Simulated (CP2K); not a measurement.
**C2H6AlN (SMILES CC#[N+][AlH3-]): PM6**

Aim: the vertical singlet–triplet gap of C2H6AlN at PM6, from 2 runs. 

Program for the calculation: CP2K 2026.2.

6 further runs of the same task are left out: 2 that didn't finish, 4 set aside as unsound or not needed.

## (1) The molecule

The species is C2H6AlN (10 atoms), meant as a singlet with charge 0. As SMILES, `CC#[N+][AlH3-]`. The shape is that of a PBE0-D4/def2-TZVP optimisation.

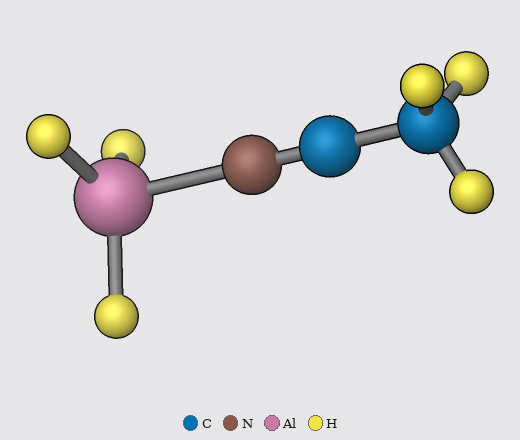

The structure, seen from a chosen angle (carbon blue, nitrogen brown, aluminium pink, hydrogen yellow).

## (2) The energy at PM6

Input file molecule.inp:

```
&GLOBAL
 PROJECT_NAME molecule
 RUN_TYPE ENERGY
 PRINT_LEVEL MEDIUM
&END GLOBAL
&FORCE_EVAL
 METHOD QUICKSTEP
 &DFT
  &QS
   METHOD PM6
   EPS_DEFAULT 1.0E-10
   &SE
    &COULOMB
     CUTOFF [angstrom] 50
     RC_RANGE [angstrom] 0
    &END COULOMB
    &EXCHANGE
     CUTOFF [angstrom] 50
     RC_RANGE [angstrom] 0
    &END EXCHANGE
   &END SE
  &END QS
  &POISSON
   PERIODIC NONE
   POISSON_SOLVER ANALYTIC
  &END POISSON
  &SCF
   SCF_GUESS ATOMIC
   EPS_SCF 1.0E-06
   MAX_SCF 100
   ADDED_MOS 4
   &DIAGONALIZATION
    ALGORITHM STANDARD
   &END DIAGONALIZATION
   &MIXING
    METHOD DIRECT_P_MIXING
    ALPHA 0.4
   &END MIXING
  &END SCF
  &PRINT
   &MOMENTS
    PERIODIC F
    REFERENCE COM
    MAX_MOMENT 1
   &END MOMENTS
   &MO ON
    ENERGIES T
    OCCUPATION_NUMBERS T
    NDIGITS 6
    &EACH
     QS_SCF 0
    &END EACH
    ADD_LAST NUMERIC
   &END MO
   &HIRSHFELD OFF
   &END HIRSHFELD
  &END PRINT
 &END DFT
 &SUBSYS
  &CELL
   ABC 20.4 21.2 20.6
   PERIODIC NONE
  &END CELL
  &COORD
   UNIT bohr
   C     -1.8887813     2.9183041    -2.2990408
   C     -0.6510106     1.0081689    -0.8019998
   N      0.3312690    -0.5058797     0.3855041
   Al     2.0779428    -3.1790863     2.4904701
   H     -2.8325105     4.2679465    -1.0582466
   H     -3.2850999     2.0354240    -3.5332209
   H     -0.4934075     3.9098434    -3.4487502
   H      1.0168616    -5.6523598     1.1122928
   H      0.9278555    -2.4889583     5.2005263
   H      4.9535391    -2.4099677     1.9581342
  &END COORD
  &TOPOLOGY
   &CENTER_COORDINATES
   &END CENTER_COORDINATES
  &END TOPOLOGY
 &END SUBSYS
&END FORCE_EVAL
```

The run is started by

```sh
$ OMP_NUM_THREADS=1 cp2k.psmp -i molecule.inp -o molecule.out
```

Log:

```text
CP2K| version string:                                       CP2K version 2026.2
[...]
 GLOBAL| Method name                                                        CP2K
[...]
 GLOBAL| Run type                                                         ENERGY
[...]
                             - Atoms:                                         10
[...]
                             - Spherical basis functions:                     27
[...]
 Number of electrons:                                                         22
[...]
     1 P_Mix/Diag. 0.40E+00    0.0     0.74578649       -13.9357747806 -1.39E+01
[...]
    16 DIIS/Diag.  0.18E-06    0.0     0.00000041       -20.3394359047 -6.46E-11
  *** SCF run converged in    16 steps ***
  Core-core repulsion energy [eV]:                           1177.50201786000389
  Core Hamiltonian energy [eV]:                              -868.10861451154824
  Two-electron integral energy [eV]:                        -1725.71520235201069
  Electronic energy [eV]:                                   -1730.96621568755359
  Total energy [eV]:                                         -553.46419782754970
  Atomic reference energy [eV]:                               557.62265391680876
  Heat of formation [kcal/mol]:                                95.89628315105388
[...]
 SE_DIPOLE| Moment [Debye]          3.23523338      -4.97039378       3.90550961
 SE_DIPOLE| Derivative [a.u.]       0.00000000       0.00000000       0.00000000
 ENERGY| Total FORCE_EVAL ( QS ) energy [hartree]            -20.339435904660849
[...]
```

Wall time 1.7 s (1 thread of Intel Xeon at 2.50GHz (Skylake/Cascade Lake), shared host); peak memory 0.19 GiB.

## (3) The triplet, same level

Input file calc.inp:

```
&GLOBAL
 PROJECT_NAME calc
 RUN_TYPE ENERGY
 PRINT_LEVEL MEDIUM
&END GLOBAL
&FORCE_EVAL
 METHOD QUICKSTEP
 &DFT
  MULTIPLICITY 3
  UKS T
  &QS
   METHOD PM6
   EPS_DEFAULT 1.0E-10
   &SE
    &COULOMB
     CUTOFF [angstrom] 50
     RC_RANGE [angstrom] 0
    &END COULOMB
    &EXCHANGE
     CUTOFF [angstrom] 50
     RC_RANGE [angstrom] 0
    &END EXCHANGE
   &END SE
  &END QS
  &POISSON
   PERIODIC NONE
   POISSON_SOLVER ANALYTIC
  &END POISSON
  &SCF
   SCF_GUESS ATOMIC
   EPS_SCF 1.0E-06
   MAX_SCF 40
   &OT
    MINIMIZER CG
    PRECONDITIONER FULL_SINGLE_INVERSE
   &END OT
   &OUTER_SCF
    EPS_SCF 1.0E-06
    MAX_SCF 10
   &END OUTER_SCF
  &END SCF
  &PRINT
   &MOMENTS
    PERIODIC F
    REFERENCE COM
    MAX_MOMENT 1
   &END MOMENTS
   &MO_CUBES
    NLUMO 3
    NHOMO -1
    WRITE_CUBE F
   &END MO_CUBES
   &HIRSHFELD OFF
   &END HIRSHFELD
  &END PRINT
 &END DFT
 &SUBSYS
  &CELL
   ABC 20.4 21.2 20.6
   PERIODIC NONE
  &END CELL
  &COORD
   UNIT bohr
   C     -1.8887813     2.9183041    -2.2990408
   C     -0.6510106     1.0081689    -0.8019998
   N      0.3312690    -0.5058797     0.3855041
   Al     2.0779428    -3.1790863     2.4904701
   H     -2.8325105     4.2679465    -1.0582466
   H     -3.2850999     2.0354240    -3.5332209
   H     -0.4934075     3.9098434    -3.4487502
   H      1.0168616    -5.6523598     1.1122928
   H      0.9278555    -2.4889583     5.2005263
   H      4.9535391    -2.4099677     1.9581342
  &END COORD
  &TOPOLOGY
   &CENTER_COORDINATES
   &END CENTER_COORDINATES
  &END TOPOLOGY
 &END SUBSYS
&END FORCE_EVAL
```

The run is started by

```sh
$ OMP_NUM_THREADS=1 cp2k.psmp -i calc.inp -o calc.out
```

Log:

```text
CP2K| version string:                                       CP2K version 2026.2
[...]
 GLOBAL| Method name                                                        CP2K
[...]
 GLOBAL| Run type                                                         ENERGY
[...]
                             - Atoms:                                         10
[...]
                             - Spherical basis functions:                     27
[...]
 Number of electrons:                                                         12
[...]
     1 OT CG       0.80E-01    0.1     0.13775791       -15.6675113948 -1.57E+01
[...]
    21 OT CG       0.10E+01    0.0     0.00000099       -20.1600965677 -3.59E-10
  *** SCF run converged in    21 steps ***
  Core-core repulsion energy [eV]:                           1177.50201786000389
  Core Hamiltonian energy [eV]:                              -866.31966109335485
  Two-electron integral energy [eV]:                        -1719.53296611295445
  Electronic energy [eV]:                                   -1726.08614414983208
  Total energy [eV]:                                         -548.58412628982819
  Atomic reference energy [eV]:                               557.62265391680876
  Heat of formation [kcal/mol]:                               208.43341518606738
[...]
 SE_DIPOLE| Moment [Debye]          2.52774726      -3.04878858       2.45824548
 SE_DIPOLE| Derivative [a.u.]       0.00000000       0.00000000       0.00000000
 *** WARNING in qs_scf_post_se.F:140 :: Printing of MO cube files not ***
 *** implemented for Semi-Empirical method.                           ***
 ENERGY| Total FORCE_EVAL ( QS ) energy [hartree]            -20.160096567733088
[...]
```

Wall time 5.1 s (1 thread of Intel Xeon at 2.50GHz (Skylake/Cascade Lake), shared host); peak memory 0.18 GiB.

## (4) What came out

Level: PM6.

| quantity | value |
| --- | --- |
| singlet: total energy | -20.33944 Eh |
| singlet: dipole moment | 7.10 D |
| singlet: HOMO energy | -10.25 eV |
| singlet: LUMO energy | 0.25 eV |
| singlet: HOMO–LUMO gap | 10.50 eV |
| singlet: heat of formation | 95.9 kcal/mol |
| triplet: total energy | -20.16010 Eh |
| triplet: dipole moment | 4.66 D |
| triplet: heat of formation | 208.4 kcal/mol |
| vertical energy of the triplet above the singlet | 4.880 eV |

At this shape the triplet lies 4.88 eV (471 kJ/mol) above the singlet.
